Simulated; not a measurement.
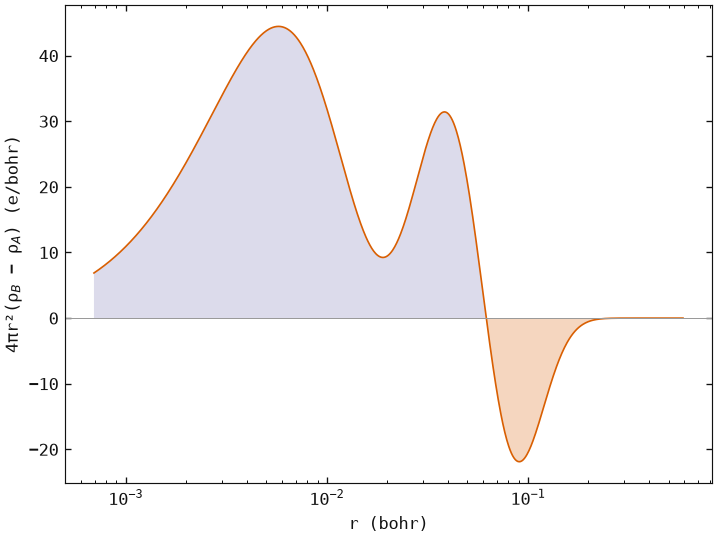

Two nuclei with the same 8 electrons, [He] 2s2 2p4 (2p1/2: 2, 2p3/2: 2), were computed: Hf⁶⁴⁺; Ra⁸⁰⁺. All numbers are computed, not measured: Dirac Kohn-Sham, PBE, spin-unpolarised, spherical densities, point nucleus (the in-house radial solver).

The plot shows the radial density of run B less that of run A; on the logarithmic r axis, areas aren't charges.

Which run is A and which is B? Where does the charge move?

A is Hf⁶⁴⁺; B is Ra⁸⁰⁺. B holds 1.3 electrons more than A where the difference is positive (most at r = 0.0058 bohr) and 1.3 electrons fewer where it is negative (most at r = 0.090 bohr), with no net change. The larger nuclear charge draws every shell in.

Cost: of two timed runs behind this, the shorter took 0.04 s of wall time and the longer 0.05 s, on one thread (processor not recorded).
